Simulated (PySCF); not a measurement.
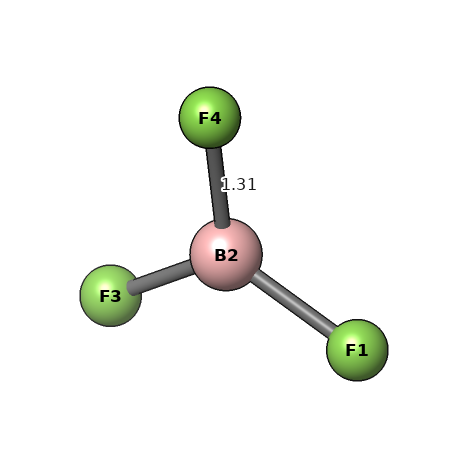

The numbers beside the sticks are distances in Å. Sticks don't show bond order. The geometry was computed by an optimisation with PBE0-D3(BJ)/def2-SVP. No frequency run is at hand to confirm it as a minimum.

**Assign a bond order to each marked bond.**

B2–F4 single.

**Give the structure as SMILES.**

FB(F)F

The PBE0-D3(BJ)/def2-SVP geometry optimisation behind this (4 atoms in its input) took 9.3 s of wall time on one thread of Arm Neoverse V1, with a peak memory of 0.28 GiB. The host was shared with other jobs, which can slow a run.
